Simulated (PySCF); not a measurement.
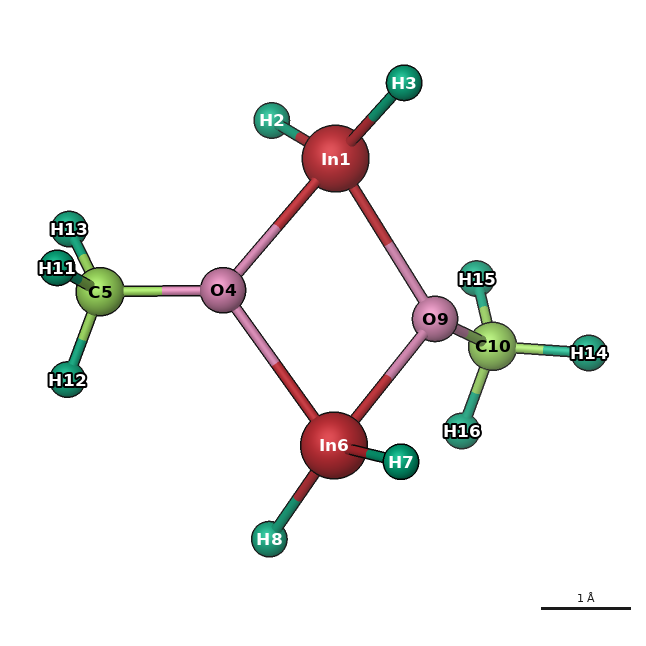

The view is orthographic, and the bar gives the scale. The geometry was computed by an optimisation with PBE0-D3(BJ)/def2-SVP. No frequency run is at hand to confirm it as a minimum.

Reconstruct the coordinates (Å) as seen: x to the right, y up, z towards the viewer, origin at the mean of the atomic positions.

```xyz
16
C2H10In2O2
In   0.27   1.74   0.06
H   -0.45   2.18  -1.44
H    1.05   2.61   1.33
O   -1.01   0.25   0.97
C   -2.40   0.23   0.85
In   0.25  -1.51   0.87
H    1.01  -1.70   2.40
H   -0.48  -2.58  -0.27
O    1.40  -0.08  -0.28
C    2.06  -0.39  -1.48
H   -2.89   0.50   1.81
H   -2.78  -0.77   0.56
H   -2.76   0.94   0.08
H    3.15  -0.46  -1.33
H    1.87   0.38  -2.25
H    1.70  -1.35  -1.90
```

Run time: the PBE0-D3(BJ)/def2-SVP geometry optimisation behind this (16 atoms in its input) took 4.1 min of wall time on one thread of Arm Neoverse V1, with a peak memory of 0.64 GiB. The host was shared with other jobs, which can slow a run.
